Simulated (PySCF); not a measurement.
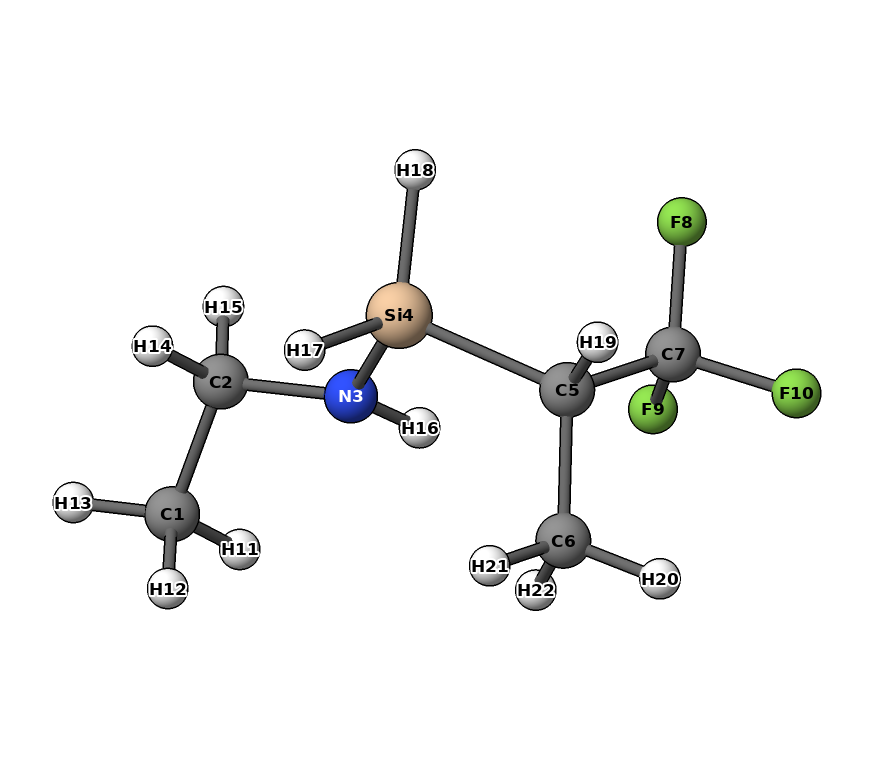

The questions are on IAO charges. Computed geometry: GFN2-xTB optimisation. No frequency run is at hand to confirm it as a minimum. Properties computed with PBE0/pcSseg-1, gas phase (PySCF 2.14.0).

Q: Which atom carries the highest charge (most positive or least negative)?

A: Si4 (0.90 e).

Q: And the lowest?

A: N3 (−0.69 e).

Give the IAO charges atom by atom.

| atom | value (e) |
| --- | --- |
| C1 | −0.42 |
| C2 | −0.13 |
| N3 | −0.69 |
| Si4 | 0.90 |
| C5 | −0.43 |
| C6 | −0.42 |
| C7 | 0.80 |
| F8 | −0.29 |
| F9 | −0.29 |
| F10 | −0.29 |
| H11 | 0.14 |
| H12 | 0.15 |
| H13 | 0.14 |
| H14 | 0.13 |
| H15 | 0.12 |
| H16 | 0.26 |
| H17 | −0.15 |
| H18 | −0.16 |
| H19 | 0.17 |
| H20 | 0.15 |
| H21 | 0.15 |
| H22 | 0.15 |

The geometry is semi-empirical. Around Si such bond lengths and angles can be off by a tenth of an ångström or more and by several degrees, and values that hang on the shape move with them.

Time and hardware: the PBE0/pcSseg-1 NMR shielding run behind this (22 atoms in its input) needed 94 s on one thread of Arm Neoverse N1, with a peak memory of 1.1 GiB. The host was shared, so the time is rough.
